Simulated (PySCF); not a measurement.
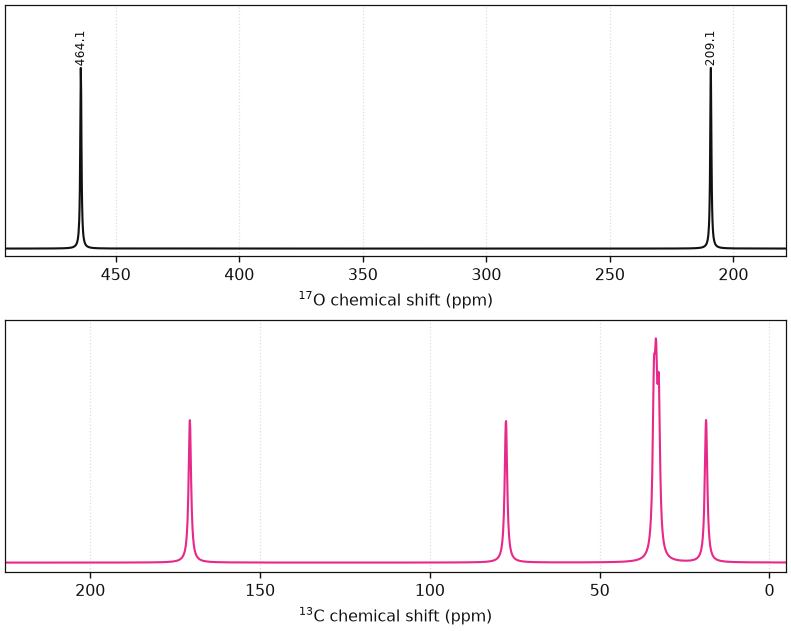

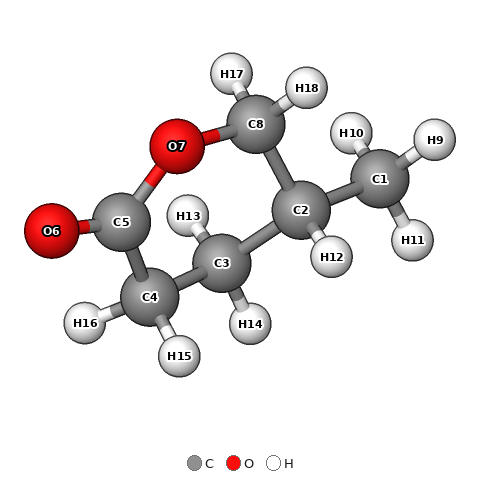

Spectrum and numbered structure of C₆H₁₀O₂, SMILES C[C@@H]1CCC(=O)OC1. GIAO shifts, PBE0/pcSseg-1, PySCF 2.14.0, at a GFN2-xTB geometry (no frequency check), against H₂O for ¹⁷O and TMS for ¹³C computed at the same level (¹⁷O: a single water molecule, while the usual scale starts at liquid water and gives values some tens of ppm lower). Gas phase, fully decoupled, line heights follow the number of nuclei, widths are arbitrary (no quadrupolar broadening); values of one conformer, averaged over methyl-type rotors and exact or near symmetry; other conformers aren't averaged in.

### Which atoms give which ¹⁷O line?

```tsv
δ (ppm)	nuclei	atoms
464.1	1	O6
209.1	1	O7
```

### Assign the ¹³C signals to the numbered atoms.

| δ (ppm) | nuclei | atoms |
| --- | --- | --- |
| 170.7 | 1 | C5 |
| 77.6 | 1 | C8 |
| 34.0 | 1 | C4 |
| 33.4 | 1 | C3 |
| 32.6 | 1 | C2 |
| 18.7 | 1 | C1 |

The order of signals that lie close, as those under 2 ppm apart, is within the error of the method.

Known limits of this run: the tight-binding geometry is rougher than a DFT one and adds to the error.

Timing: the PBE0/pcSseg-1 NMR shielding run behind this (18 atoms in its input) needed 26 s on one thread of Arm Neoverse V1, with a peak memory of 0.86 GiB. The host was shared with other jobs, which can slow a run.
